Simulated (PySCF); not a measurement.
# C5H7N2−: runs on many settings, part 2 of 2

PySCF 2.14.0. Atoms count from 0. The steps go on from the part before.

### 6 Indirect couplings: PW91/cc-pVDZ

Job settings and geometry (Å):

```
{"job": {"kind": "j", "xc": "PW91", "basis": "cc-pVDZ", "scf": {"guess": "atom"}}, "charge": -1, "multiplicity": 1}
C     -1.062649    -1.232927     0.536925
C     -0.603079     0.156531     0.232634
C     -1.275076     1.365766     0.404307
N     -0.517307     2.388657     0.003744
N      0.650473     1.896903    -0.432836
C      0.623786     0.565296    -0.306194
C      1.778554    -0.300772    -0.701546
H     -2.078374    -1.221942     0.938426
H     -1.060738    -1.858736    -0.363255
H     -0.411618    -1.718580     1.273693
H     -2.270145     1.531267     0.800889
H      2.592432     0.319922    -1.073888
H      2.142776    -0.883514     0.151235
H      1.490285    -1.008344    -1.486299
```

Method: PW91/cc-pVDZ indirect spin-spin coupling, non-relativistic, gas phase.

The log of the run:

```text
final grid: 115632 points
cycle   1  E = -303.5188637820  dE =  2.144e+00  |g| = 1.441e+00  |ddm| = 9.465e+00
cycle   2  E = -300.8788732812  dE =  2.640e+00  |g| = 2.915e+00  |ddm| = 1.907e+01
cycle   3  E = -303.7458313804  dE = -2.867e+00  |g| = 1.185e+00  |ddm| = 1.805e+01
cycle   4  E = -304.1205199314  dE = -3.747e-01  |g| = 2.737e-01  |ddm| = 1.925e+00
cycle   5  E = -304.1262579636  dE = -5.738e-03  |g| = 2.443e-01  |ddm| = 8.807e-01
cycle   6  E = -304.1402631542  dE = -1.401e-02  |g| = 4.367e-02  |ddm| = 4.162e-01
cycle   7  E = -304.1407308519  dE = -4.677e-04  |g| = 1.717e-02  |ddm| = 1.029e-01
cycle   8  E = -304.1407931419  dE = -6.229e-05  |g| = 7.357e-03  |ddm| = 3.457e-02
cycle   9  E = -304.1408056638  dE = -1.252e-05  |g| = 1.969e-03  |ddm| = 1.209e-02
cycle  10  E = -304.1408065522  dE = -8.884e-07  |g| = 5.601e-04  |ddm| = 3.665e-03
cycle  11  E = -304.1408066246  dE = -7.237e-08  |g| = 1.214e-04  |ddm| = 9.891e-04
cycle  12  E = -304.1408066264  dE = -1.803e-09  |g| = 9.263e-05  |ddm| = 3.250e-04
cycle  13  E = -304.1408066284  dE = -2.059e-09  |g| = 1.327e-05  |ddm| = 1.429e-04
cycle  14  E = -304.1408066285  dE = -1.660e-11  |g| = 1.107e-05  |ddm| = 3.425e-05
converged SCF energy = -304.1408066285

Indirect spin-spin couplings (Hz)
  i      j    bonds     total        FC       PSO       DSO        SD
  0 C    1 C    1     56.396    56.938    -0.793     0.251         -
  0 C    2 C    2      3.960     4.140    -0.165    -0.015         -
  0 C    3 N    3      0.065     0.026     0.025     0.037    -0.023
  0 C    4 N    3     -0.204    -0.169    -0.035     0.037    -0.036
  0 C    5 C    2      3.503     3.646    -0.145     0.002         -
  0 C    6 C    3     -0.559    -0.559    -0.005     0.005         -
  0 C    7 H    1    128.870   127.119     1.035     0.716         -
  0 C    8 H    1    127.935   126.186     1.022     0.728         -
  0 C    9 H    1    127.994   126.245     1.022     0.727         -
  0 C   10 H    3      0.091     0.133     0.045    -0.088         -
  1 C    2 C    1     82.755    87.211    -4.768     0.312         -
  1 C    3 N    2     -1.074    -1.286     0.394     0.004    -0.185
  1 C    4 N    2     -0.974    -1.157     0.317     0.001    -0.134
  1 C    5 C    1     86.275    90.882    -4.953     0.346         -
  1 C    6 C    2      8.154     8.307    -0.149    -0.003         -
  1 C    7 H    2     -3.583    -3.542    -0.040    -0.002         -
  1 C    8 H    2     -3.974    -4.067     0.084     0.008         -
  1 C    9 H    2     -3.971    -4.067     0.090     0.005         -
  1 C   10 H    2     10.459    11.453    -0.682    -0.311         -
  1 C   11 H    3      2.664     2.829     0.230    -0.394         -
  1 C   12 H    3      0.932     1.038    -0.127     0.021         -
  1 C   13 H    3      0.920     1.027    -0.120     0.013         -
  2 C    3 N    1     -1.625    -5.907     4.679    -0.104    -0.293
  2 C    4 N    2      1.466     0.944     0.683     0.012    -0.174
  2 C    5 C    2      7.746     7.555     0.142     0.048         -
  2 C    6 C    3      2.623     2.638     0.071    -0.086         -
  2 C    7 H    3      2.177     2.299    -0.258     0.136         -
  2 C    8 H    3      2.079     2.219     0.136    -0.276         -
  2 C    9 H    3      2.052     2.192     0.133    -0.273         -
  2 C   10 H    1    148.242   146.514     0.573     1.155         -
  2 C   11 H    4     -0.240    -0.006     0.133    -0.368         -
  2 C   12 H    4     -0.480    -0.350     0.154    -0.283         -
  2 C   13 H    4     -0.474    -0.344     0.154    -0.285         -
  3 N    4 N    1    -16.494   -13.430    -3.095     0.043    -0.012
  3 N    5 C    2      1.328     0.734     0.799     0.006    -0.211
  3 N    6 C    3     -0.930    -1.010     0.072     0.041    -0.033
  3 N   10 H    2     -7.850    -8.871     0.864     0.137     0.020
  4 N    5 C    1     -3.214    -7.538     4.759    -0.121    -0.314
  4 N    6 C    2     -8.887    -9.058     0.175     0.004    -0.008
  4 N    8 H    4     -0.163    -0.243    -0.044     0.120     0.004
  4 N    9 H    4     -0.168    -0.247    -0.045     0.121     0.004
  4 N   10 H    3     -1.090    -1.579     0.211     0.271     0.006
  4 N   11 H    3     -0.702    -0.832     0.207    -0.084     0.007
  4 N   12 H    3     -0.928    -1.075     0.020     0.122     0.006
  4 N   13 H    3     -0.892    -1.039     0.022     0.119     0.006
  5 C    6 C    1     66.366    67.061    -0.962     0.266         -
  5 C    7 H    3      3.081     3.237     0.209    -0.365         -
  5 C    8 H    3      1.119     1.225    -0.146     0.039         -
  5 C    9 H    3      1.082     1.190    -0.139     0.031         -
  5 C   10 H    3      2.591     3.000     0.134    -0.542         -
  5 C   11 H    2     -4.144    -4.101    -0.078     0.035         -
  5 C   12 H    2     -3.134    -3.173    -0.011     0.050         -
  5 C   13 H    2     -3.196    -3.238    -0.006     0.048         -
  6 C    7 H    4     -0.411    -0.319     0.213    -0.305         -
  6 C    8 H    4     -0.192    -0.229    -0.050     0.086         -
  6 C    9 H    4     -0.208    -0.241    -0.046     0.080         -
  6 C   10 H    4     -0.198    -0.060     0.255    -0.394         -
  6 C   11 H    1    130.308   128.695     0.879     0.734         -
  6 C   12 H    1    126.572   124.754     1.070     0.747         -
  6 C   13 H    1    126.463   124.645     1.071     0.747         -
  7 H    8 H    2     -9.682    -9.310     2.029    -2.400         -
  7 H    9 H    2     -9.648    -9.276     2.031    -2.403         -
  7 H   10 H    4      0.270    -0.044    -0.659     0.974         -
  7 H   11 H    5     -0.636    -0.200     1.002    -1.439         -
  7 H   12 H    5     -0.247     0.051     0.694    -0.992         -
  7 H   13 H    5     -0.242     0.055     0.691    -0.988         -
  8 H    9 H    2     -9.786    -9.472     1.975    -2.289         -
  8 H   10 H    4     -0.904    -0.550     0.780    -1.134         -
  8 H   11 H    5     -0.272     0.029     0.702    -1.002         -
  8 H   12 H    5      0.678     0.635    -0.051     0.094         -
  8 H   13 H    5      0.809     0.422    -0.950     1.337         -
  9 H   10 H    4     -0.906    -0.559     0.766    -1.112         -
  9 H   11 H    5     -0.264     0.036     0.698    -0.997         -
  9 H   12 H    5      0.811     0.423    -0.952     1.340         -
  9 H   13 H    5      0.684     0.659    -0.012     0.038         -
 10 H   12 H    5     -0.433    -0.009     0.825    -1.248         -
 10 H   13 H    5     -0.451    -0.026     0.828    -1.253         -
 11 H   12 H    2     -9.563    -9.167     2.042    -2.437         -
 11 H   13 H    2     -9.594    -9.201     2.040    -2.433         -
 12 H   13 H    2     -9.710    -9.417     1.998    -2.291         -
```

Run time: 22 s. Hardware: 1 thread of Arm Neoverse V2, shared host; peak memory 0.51 GiB.

This basis has no tight s functions, so the Fermi-contact terms are rough.

Couplings of 1 Hz or more, nine at most for each number of bonds, with means over like pairs (isotopes 13C, 1H, 15N):

```tsv
pair	bonds	J (Hz)	Fermi contact (Hz)	dihedral (°)
C2–H10	1	148.2	146.5	–
C0–H7	1	128.3	126.5	–
C6–H11	1	127.8	126.0	–
C1–C5	1	86.3	90.9	–
C1–C2	1	82.8	87.2	–
C5–C6	1	66.4	67.1	–
C0–C1	1	56.4	56.9	–
N3–N4	1	-16.5	-13.4	–
N4–C5	1	-3.2	-7.5	–
C1–H10	2	10.5	11.5	–
H7–H8	2	-9.7	-9.4	–
H11–H12	2	-9.6	-9.3	–
N4–C6	2	-8.9	-9.1	–
C1–C6	2	8.2	8.3	–
N3–H10	2	-7.8	-8.9	–
C2–C5	2	7.7	7.6	–
C0–C2	2	4.0	4.1	–
C1–H7	2	-3.8	-3.9	–
C2–C6	3	2.6	2.6	180
C5–H10	3	2.6	3.0	-180
C2–H7	3	2.1	2.2	–
C5–H7	3	1.8	1.9	–
C1–H11	3	1.5	1.6	–
N4–H10	3	-1.1	-1.6	180
```

The spin-dipole term was solved for some atoms only; pairs without it lack that part.

Quadrupole couplings from the field gradients of the same density:

```tsv
atom	isotope	eQq/h (MHz)	η
N3	14N	-3.808	0.55
N4	14N	-3.648	0.56
```

Joined with the shifts from before (LDA/pcSseg-1, unscaled), the couplings predict the line list below for 500 MHz.

1H NMR δ 6.86 (s, 1H), 2.30 (s, 3H), 2.24 (s, 3H).

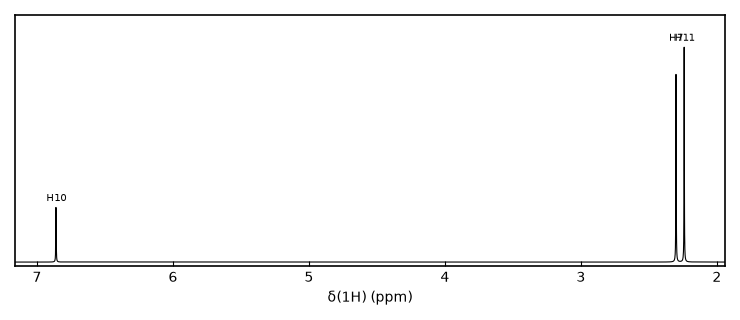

Simulated proton spectrum at 500 MHz, by exact diagonalisation of each spin system; lines 1.2 Hz wide, exchangeable protons uncoupled.

### 7 Comparing the runs: electronic excitations

Excitations and ground-state properties, with basis size and wall time:

```tsv
run	lowest singlet (eV)	brightest (eV)	f	gap (eV)	α (Å³)	functions	time
B3LYP/def2-SVPD in methanol	5.08	6.38	0.055	5.96	16.26	196	30 s
B97-D/STO-3G	6.02	9.10	0.262	5.82	4.82	42	6.4 s
```

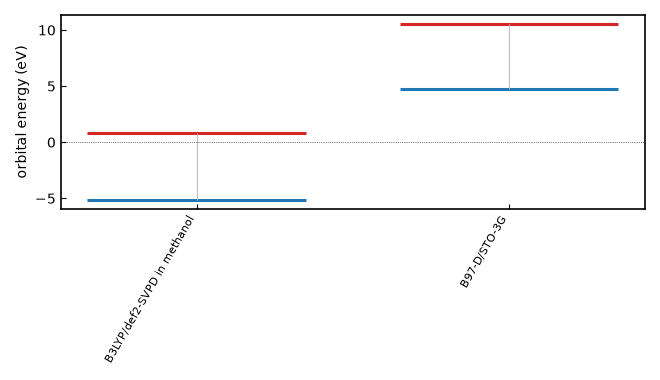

HOMO (blue) and LUMO (red) run by run.

### 8 Results

What follows sums up all 2 parts.

| quantity | value |
| --- | --- |
| lowest singlet (B3LYP/def2-SVPD) | 5.08 eV (244 nm), f = 0.000 |
| brightest single state of those computed | state 8, 6.38 eV, f = 0.055 |
| 13C shifts against TMS (LDA/pcSseg-1) | 141.2, 139.8, 107.3, 16.4, 13.5 ppm |
| 1H shifts against TMS (LDA/pcSseg-1, means over atoms taken as alike) | 6.86, 2.30, 2.24 ppm |
| 15N shifts against NH3 (LDA/pcSseg-1) | 383.7, 370.9 ppm |
| largest coupling of the table (PW91/cc-pVDZ) | 1J(C,H) C2–H10, 148.2 Hz |
| range of the lowest singlet | 5.08 to 6.02 eV |
| property runs in this session | 5, of which 1 failed and 1 gave unsound results |

**Reading.** Single values in the summary come from the first run of each kind that ended normally (B3LYP/def2-SVPD; LDA/pcSseg-1; PW91/cc-pVDZ), which need not be the best level. The lowest singlet, at 5.08 eV, is HOMO→LUMO 0.99 and is dark; of the 12 states computed, the strongest absorption comes from states 7 to 8 together at 6.38 eV. At LDA/pcSseg-1: The widest tensor belongs to N3: span 485 ppm, with a paramagnetic part of -433 ppm. NICS(1)zz of -31 ppm above the planar ring from C1 marks a diatropic (aromatic) ring current. Of the pairs tabulated at PW91/cc-pVDZ, C2–H10 couples most strongly (148.2 Hz; Fermi contact 146.5 Hz). The lowest singlet runs from 5.08 eV (B3LYP/def2-SVPD in methanol) to 6.02 eV (B97-D/STO-3G), while the orbital gap spans 5.82 to 5.96 eV. A minimal basis can't describe excited states, so its value is no measure of the functional. The lowest state need not be the same one in every run. The runs solved for a few states only, so the brightest column depends on that window. Couplings from bases without tight functions are rough. At LDA/pcSseg-1 the HOMO lies above zero (+0.53 eV), as often for anions in the gas phase: self-interaction error lifts it, or the electron is held by the finite basis alone; counter-ions and solvent are missing.
